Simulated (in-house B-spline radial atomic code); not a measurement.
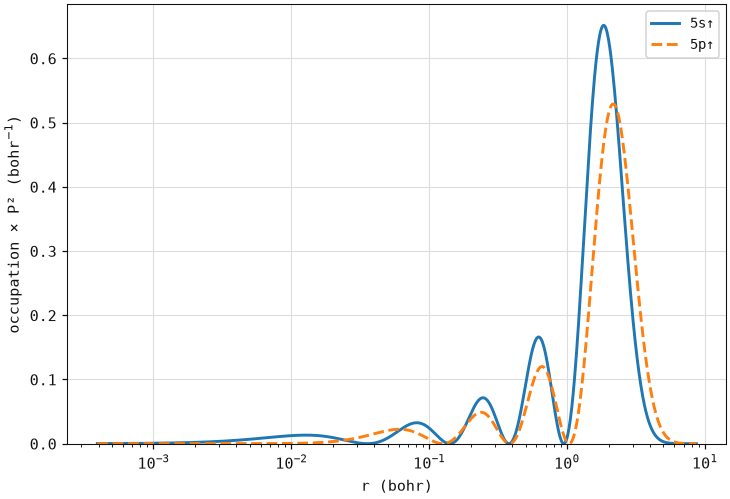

The Sb²⁺ ion in the configuration [Kr] 4d10 5s2 5p1 (high spin). Computed with an in-house B-spline radial code: scalar-relativistic (spin-free one-electron X2C) LDA (Slater, VWN5), spin-polarised, spherical fractional occupations, Fermi nucleus, basis-set limit. Radial functions and radii carry no picture-change correction.

```
Z = 51
electrons = 49.0
configuration = [Kr] 4d10 5s2 5p1
hamiltonian = x2c
method = lda,vwn
spin_polarised = True
nucleus = fermi
rms_radius = 4.6802
mass_number = 121
atomic_mass = 120.903811353
speed_of_light = 137.035999084
```

Launched within a batch that task.json describes:
```bash
python run_scf.py task.json out
```

The plot shows the radial probability densities P² of 5s up and 5p up, each times its occupation.

**Read the plot.**

5s up: outer maximum at 1.84 bohr, ⟨r⟩ = 2.08 bohr, 4 nodes, eigenvalue −30.1 eV; 5p up: outer maximum at 2.16 bohr, ⟨r⟩ = 2.48 bohr, 3 nodes, eigenvalue −20.8 eV.

The calculation behind this took 0.12 s of wall time on one thread (processor not recorded).
